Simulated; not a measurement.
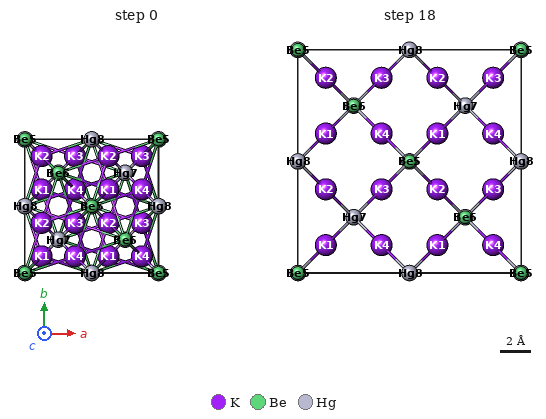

The structure of a crystal of K₂BeHg (built on the KAlO2 type) (coarse preliminary run) before (left) and after (right) a relaxation, at one scale.

Style: ball-and-stick. Shown: the conventional cell (4 times the calculation's cell), along the c axis. Lengths and directions refer to the drawn axes.

Case: KAlO2 type (Fd-3m, No. 227).

Method: DFT PBE, scalar-relativistic, plane waves, PAW.

The input:
```yaml
crystal:
  lattice:
    - [0.0, 4.5313204174, 4.5313204174]
    - [4.5313204174, 0.0, 4.5313204174]
    - [4.5313204174, 4.5313204174, 0.0]
  atoms:
    - { symbol: K, position: [0.625, 0.625, 0.625] }
    - { symbol: K, position: [0.125, 0.625, 0.625] }
    - { symbol: K, position: [0.625, 0.625, 0.125] }
    - { symbol: K, position: [0.625, 0.125, 0.625] }
    - { symbol: Be, position: [0.0, 0.0, 0.0] }
    - { symbol: Be, position: [0.25, 0.25, 0.25] }
    - { symbol: Hg, position: [0.75, 0.75, 0.75] }
    - { symbol: Hg, position: [0.5, 0.5, 0.5] }
basis:
  ecutwfc: 420
kpoints:
  mp_grid: { grid: [4, 4, 4] }
hamiltonian:
  xc: pbe
scf:
  occupations: { method: gaussian, width: 0.1 }
  lower_state_search: "off"
output:
  forces: true
  stress: true
  eigenvalues: true
relax:
  adjacent_minimum: "off"
  f_tol: 0.04
  max_steps: 70
  cell: { stress_tol: 0.4 }
```

Command:
```bash
dft run input.yaml --threads 1 --pin off --max-ram 2560MiB --backend cpu --events-out ev --progress --plain --runs-dir out
```

Question: What changed between the two?

Answer: The energy falls by 46.308 eV per cell of the calculation in 15 accepted moves (18 points after the start). All forces vanish by symmetry, so only the cell relaxes. The pressure goes from 87.25 to 0.06 GPa. The SCF was repeated 3 times at an unchanged geometry on a basis and grid sized afresh for the cell, which shifted the energy by 2.868 eV per cell of the calculation at most. No atom moves by more than 0.005 Å relative to the cell. The drawn cell changes as follows: a = b = c 9.063 → 15.135 Å (+67.0 %); the volume changes by +365.8 %. Among the contacts that change: K1–Be5 3.757 → 6.275 Å, K1–K2 3.204 → 5.351 Å, K1–Hg7 1.962 → 3.277 Å. The space group stays Fd-3m (No. 227). The run took 2.9 min on 1 thread of Arm Neoverse V2, on a shared host, peak memory 0.95 GiB.
